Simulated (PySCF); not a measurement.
**At₂: density, localisation and related maps**

```xyz
2

At    0.0000    0.0000   -1.4260
At    0.0000    0.0000    1.4260
```

Core potentials replace the inner electrons of At.

These are results of PBE0/cc-pVTZ(-PP), non-relativistic Hamiltonian with scalar-relativistic core potentials where named, at a bond length of 2.852 Å (PySCF 2.14.0), not measurements.

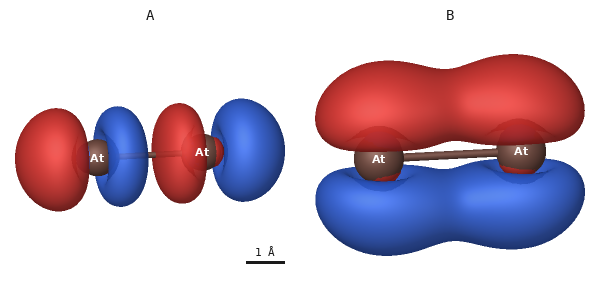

Figure 1. Two frontier orbitals, each drawn at the value that holds 80 % of its norm (blue and red are the two phases), in no order; of a degenerate pair one member is drawn.

> Name the orbitals and rank them from lowest to highest energy.

Orbital B: πu, occupied, −8.50 eV; with no node between the nuclei, bonding.
Orbital A: σu, empty, −3.73 eV; antibonding, with a node between the atoms.

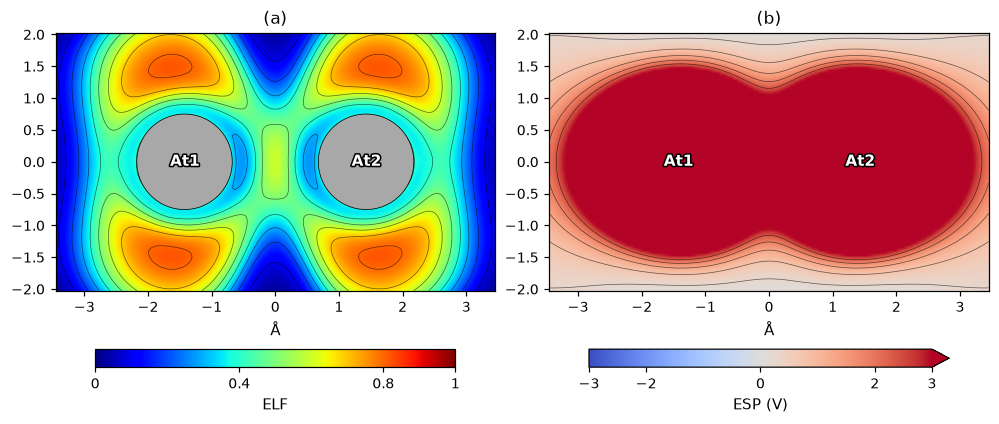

Figure 2. (a) ELF; (b) molecular electrostatic potential on a plane that holds the molecular axis. Grey discs cover the atomic cores in the ELF map.

> What does the map show?

The plane passes through At nuclei.
At–At (2.85 Å): the ELF reaches about 0.60 near the midpoint.
The ELF also peaks beside At1 and At2, away from the bonds: lone-pair regions.
The potential has no marked negative region in this plane.

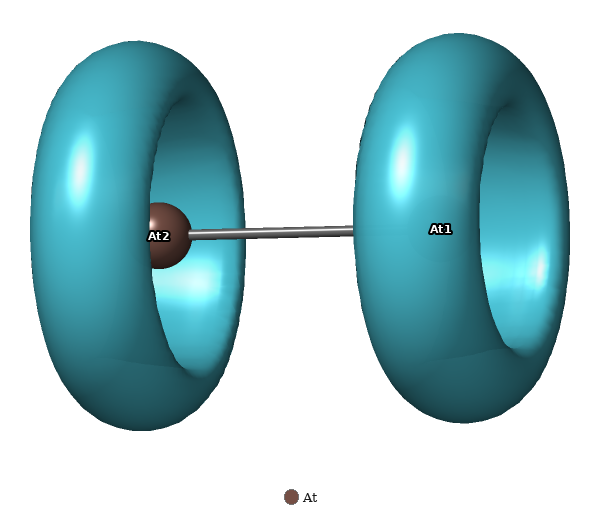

Figure 3. Isosurface of the electron localisation function at 0.75 (cyan), seen from one side. Only the valence region is drawn (cores and ρ < 0.01 e/Å³ removed).

> Where are the electrons localised?

At this value the surface marks out two rings or bowls of non-bonding electrons around At.
